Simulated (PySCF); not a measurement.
```xyz
6
charge -1, multiplicity 1
Th    0.0000    0.0000    0.0056
H     0.0000    0.0000    2.1776
H     1.9518    0.0000   -0.8641
H     0.0000    1.9518   -0.8641
H    -1.9518    0.0000   -0.8641
H     0.0000   -1.9518   -0.8641
```

Work out the structure from the coordinates.

Formula ThH5(-).

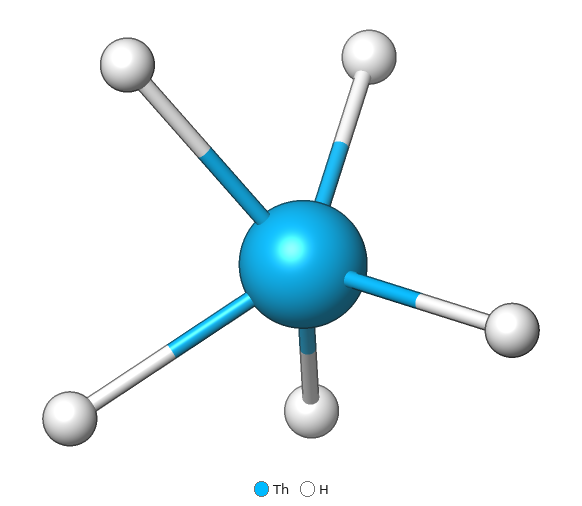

The search tried a few shapes and spins; others may lie lower.

Simulated data, not a measurement (program: PySCF).

Timing: the PySCF run behind this (6 atoms in its input) needed 80 s on 4 threads (processor not recorded).
